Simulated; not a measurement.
# YNH2Cl2 (SMILES [NH2][Y]([Cl])[Cl]): HF/3-21G

Aim: the energy change on altering one bond length of YNH2Cl2 at HF/3-21G, from 2 runs. 

Program for the calculation: unnamed code.

1 further run of the same task is left out (set aside as unsound or not needed). Runs told in other sessions of the task aren't counted.

## 1. The system as given

The species is YNH2Cl2 (6 atoms), meant as a singlet with charge 0. SMILES: `[NH2][Y]([Cl])[Cl]`. Geometry: relaxed at PBE0-D4/def2-TZVP. This is one conformer, not always the lowest.

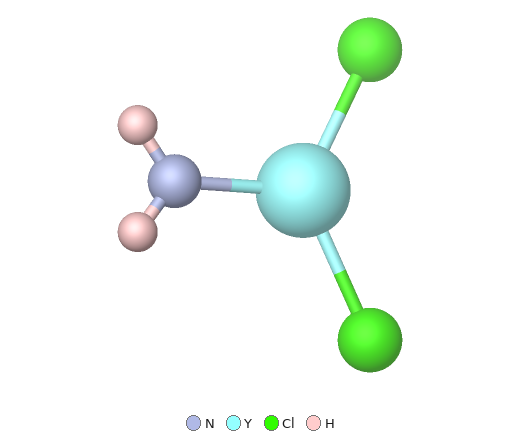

Viewed from a chosen angle; nitrogen light blue, yttrium light teal, chlorine green, hydrogen pink.

## 2. A single-point energy at HF/3-21G

File molecule.yaml:

```yaml
crystal:
  periodic: [false, false, false]
  atoms:
    - symbol: N
      position_ang: [-0.241400, 1.188900, 0.003700]
    - symbol: Y
      position_ang: [0.175000, -0.870900, -0.001100]
    - symbol: Cl
      position_ang: [1.758900, -1.668400, 1.709300]
    - symbol: Cl
      position_ang: [-0.970900, -2.211700, -1.721400]
    - symbol: H
      position_ang: [0.142100, 1.881300, 0.636900]
    - symbol: H
      position_ang: [-0.863600, 1.680800, -0.627400]
basis:
  gaussian: {orbitals: 3-21G-spherical.json}
output: {orbitals: {seedname: orbitals}}
hamiltonian: {xc: hf}
accuracy: high
```

The basis set 3-21G is read from a file made from the Basis Set Exchange's data (not shown).

Command:

```
$ dft run molecule.yaml --threads 1 --pin off --max-ram 2610MiB --events-out events.jsonl --progress --plain --runs-dir runs
```

What it wrote:

```text
Warning: RAYON_NUM_THREADS=1 ignored (pool sized by the plan → 1); use --threads N
Functional definition: HF
  name "HF"
  exchange = exact_x
  correlation = 0
1655 factors; integrals over basis functions are off by at most 4.1e-9 eV
mean field evaluation 1: about -116619.4273 eV, gradient 3.9e1 eV
mean field evaluation 2: about -116619.5300 eV, gradient 4.0e1 eV
mean field evaluation 4: about -116623.5211 eV, gradient 2.2e0 eV
mean field evaluation 8: about -116623.5590 eV, gradient 1.8e-1 eV
mean field evaluation 16: about -116623.5593 eV, gradient 8.7e-8 eV
mean field -116623.55931003 eV, -4285.8367543558 hartree, gradient 8.7e-8 eV, S^2 0.000000; 0 other end points of the search recorded, 0 dependent functions left out
reference -116623.55931003 eV, -4285.8367543558 hartree; 41, 41 occupied and 34, 34 virtual orbitals, 1655 factors
Total energy: -116623.55931003 eV, -4285.8367543558 hartree
```

Run time: 1.3 s. Hardware: 1 thread of AMD EPYC 9R45 (Zen 5), shared host; peak memory 0.25 GiB.

## 3. The distorted shape

File input.yaml:

```yaml
crystal:
  periodic: [false, false, false]
  atoms:
    - {symbol: N, position_ang: [-0.716561, 1.428145, -0.509410]}
    - {symbol: Y, position_ang: [-0.300161, -0.631655, -0.514210]}
    - {symbol: Cl, position_ang: [1.758900, -1.668400, 1.709300]}
    - {symbol: Cl, position_ang: [-1.446061, -1.972455, -2.234510]}
    - {symbol: H, position_ang: [-0.333061, 2.120545, 0.123790]}
    - {symbol: H, position_ang: [-1.338761, 1.920045, -1.140510]}
basis:
  gaussian:
    orbitals: 3-21G-spherical.json
hamiltonian:
  xc: hf
accuracy: high
output:
  orbitals: {seedname: orbitals}
```

The basis set 3-21G is read from a file made from the Basis Set Exchange's data (not shown).

Command:

```
$ dft run input.yaml --threads 1 --pin off --max-ram 2610MiB --events-out events.jsonl --progress --plain --runs-dir runs
```

What it wrote:

```text
Warning: RAYON_NUM_THREADS=1 ignored (pool sized by the plan → 1); use --threads N
Functional definition: HF
  name "HF"
  exchange = exact_x
  correlation = 0
1630 factors; integrals over basis functions are off by at most 8.5e-9 eV
mean field evaluation 1: about -116617.9631 eV, gradient 4.1e1 eV
mean field evaluation 2: about -116618.0556 eV, gradient 4.1e1 eV
mean field evaluation 4: about -116622.5196 eV, gradient 2.3e0 eV
mean field evaluation 8: about -116622.5659 eV, gradient 2.0e-1 eV
mean field evaluation 16: about -116622.5663 eV, gradient 1.9e-7 eV
mean field -116622.56629664 eV, -4285.8002617871 hartree, gradient 1.0e-8 eV, S^2 0.000000; 0 other end points of the search recorded, 0 dependent functions left out
reference -116622.56629664 eV, -4285.8002617871 hartree; 41, 41 occupied and 34, 34 virtual orbitals, 1630 factors
Total energy: -116622.56629664 eV, -4285.8002617871 hartree
```

Run time: 1.5 s. Hardware: 1 thread of AMD EPYC 9R45 (Zen 5), shared host; peak memory 0.24 GiB.

## 4. Outcome

At HF/3-21G:

| quantity | value |
| --- | --- |
| first shape: total energy | -4285.83675 Eh |
| first shape: HOMO energy | -10.93 eV |
| first shape: LUMO energy | 0.07 eV |
| first shape: HOMO–LUMO gap | 10.99 eV |
| distorted shape: total energy | -4285.80026 Eh |
| distorted shape: HOMO energy | -10.17 eV |
| distorted shape: LUMO energy | -0.53 eV |
| distorted shape: HOMO–LUMO gap | 9.65 eV |
| energy change with the Y2–Cl3 bond stretched from 2.464 to 3.203 Å | 0.993 eV |

With the Y2–Cl3 bond stretched from 2.464 to 3.203 Å the energy rises by 0.99 eV (22.9 kcal/mol). The first shape isn't relaxed at this level, so the change isn't measured from a minimum. Relativity is left out (first shape) although the molecule holds a heavy atom. Relativity is left out (distorted shape) although the molecule holds a heavy atom.
